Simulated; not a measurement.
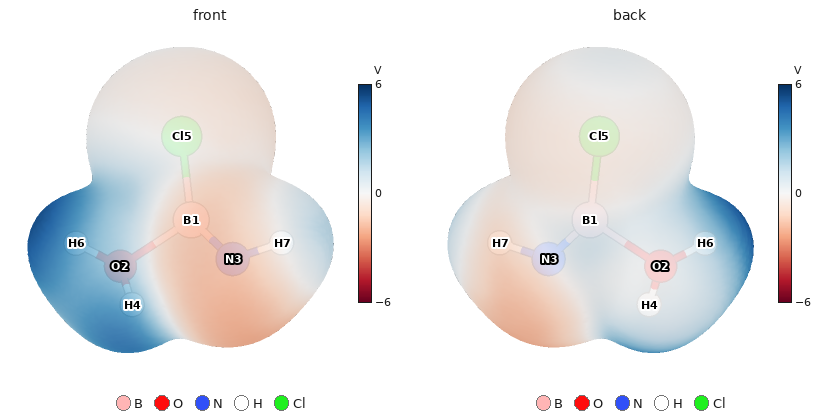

Figure. BClH$_{3}$NO. The molecular electrostatic potential painted on the density surface at 0.004 e/bohr³, seen from the front and from behind; red is negative and blue positive.

The product side of a reaction path; geometry: PBE0-D4/def2-TZVP.

Theory: RKS PBE0-D4/def2-TZVPP.

Input

```
crystal:
  periodic: [false, false, false]
  atoms:
    - {symbol: B, position_ang: [-0.321883, 0.129721, -0.366882]}
    - {symbol: O, position_ang: [0.546057, 0.533982, 0.924661]}
    - {symbol: N, position_ang: [-0.609541, -1.144420, -0.247723]}
    - {symbol: H, position_ang: [0.648230, -0.379990, 1.261771]}
    - {symbol: Cl, position_ang: [-0.483859, 1.559817, -1.393440]}
    - {symbol: H, position_ang: [1.405936, 0.933158, 0.735898]}
    - {symbol: H, position_ang: [-1.184940, -1.632368, -0.914384]}
basis:
  gaussian: {orbitals: def2-TZVPP}
hamiltonian: {xc: pbe0, dispersion: d4}
output: {orbitals: {seedname: orbitals}}
```

Launched as:

```sh
dft run in.yaml --threads 2 --pin off --events-out ev --progress --plain --max-ram 4352MiB
```

Where is the surface potential most negative and most positive?

The most negative region (about −2.1 V) lies over N3, the most positive (about +5.1 V) over H6. Cl5 shows a σ-hole: about +0.3 V at the tip opposite its bond, against about −0.4 V on its flanks. N3 is a likely acceptor of a hydrogen bond.

Run time: the PBE0-D4/def2-TZVPP run behind this (7 atoms in its input) took 2.5 s of wall time on 2 threads of Arm Neoverse V1. The host was shared with other jobs. The program was a development build.
